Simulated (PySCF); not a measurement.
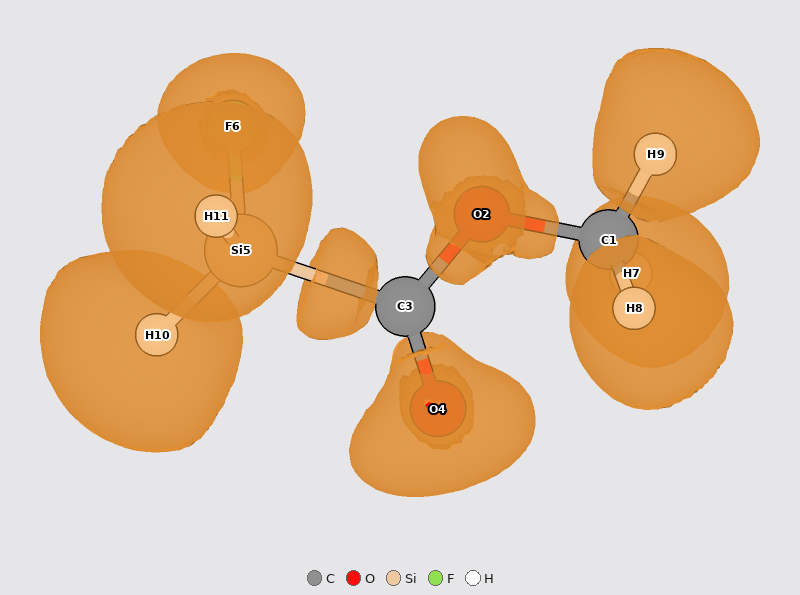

Figure. C2H5FO2Si (SMILES COC(=O)[SiH2]F). Isosurface of the electron localisation function at 0.75 (orange), seen at a tilt. Only the valence region is drawn (cores and ρ < 0.01 e/Å³ removed).

Geometry: GFN2-xTB.

Theory: PBE0/pcSseg-1, SCF density, gas phase, non-relativistic in PySCF.

```tsv
atom	x (Å)	y (Å)	z (Å)
C	-1.9922	0.1544	0.1345
O	-0.6024	0.4632	0.1489
C	0.2452	-0.5091	-0.1960
O	-0.1091	-1.6139	-0.5261
Si	2.0460	0.1443	-0.1059
F	2.1689	0.9137	1.3003
H	-2.2006	-0.6663	0.8236
H	-2.2996	-0.1435	-0.8702
H	-2.5110	1.0576	0.4442
H	2.9915	-0.9545	-0.0548
H	2.2686	1.1567	-1.1244
```

> Describe the localisation domains.

The ELF exceeds this value in one region between bonded C–Si atoms (shared pairs), five regions around hydrogen nuclei, two regions on O in which the atom's valence shell and bonds are merged and one region wrapped around F (its lone pairs, merged into a ring or cap).

Values along some short contacts:
C–O (1.21 Å): the ELF peaks at about 0.85 between the atoms; a short, multiple covalent bond. Si–F (1.61 Å): the ELF peaks at about 0.85 in the valence shell of F, 0.6 Å from its nucleus, and is about 0.50 at the midpoint.

Time and hardware: the PBE0/pcSseg-1 NMR shielding run behind this (11 atoms in its input) took 13 s of wall time on one thread of Arm Neoverse V2, with a peak memory of 0.63 GiB. The host was shared with other jobs, which can slow a run.
